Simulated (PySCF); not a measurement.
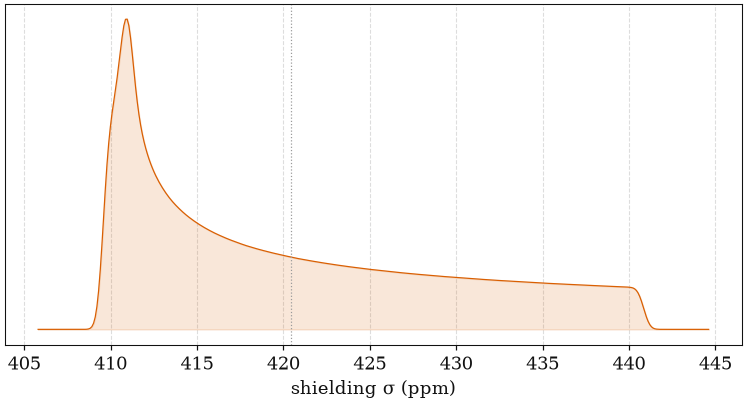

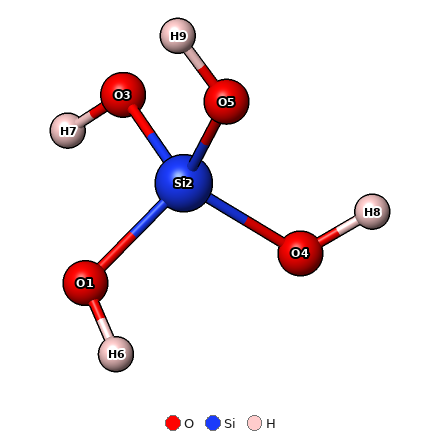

Static powder pattern (²⁹Si) from GIAO shielding tensors of SiH₄O₄, SMILES O[Si](O)(O)O, WP04/pcSseg-1 (IEF-PCM chloroform) in PySCF 2.14.0, at a PBE0-D3(BJ)/def2-SVP geometry (no frequency check); absolute shielding, one fixed geometry of the isolated molecule without any motion, no dipolar terms. The dotted line is the isotropic value; skew is 3(σiso − σ22)/span.

The pattern belongs to Si2. Give the principal values, span and skew.

Si2: σ11, σ22, σ33 = 410, 411, 441 ppm, isotropic 420, span 31 ppm, skew 0.91.

Time and hardware: the WP04/pcSseg-1 NMR shielding run behind this (9 atoms in its input) took 5.4 s (wall time) on one thread of AMD EPYC 7B13, with a peak memory of 0.56 GiB. The host was shared with other jobs, which can slow a run.
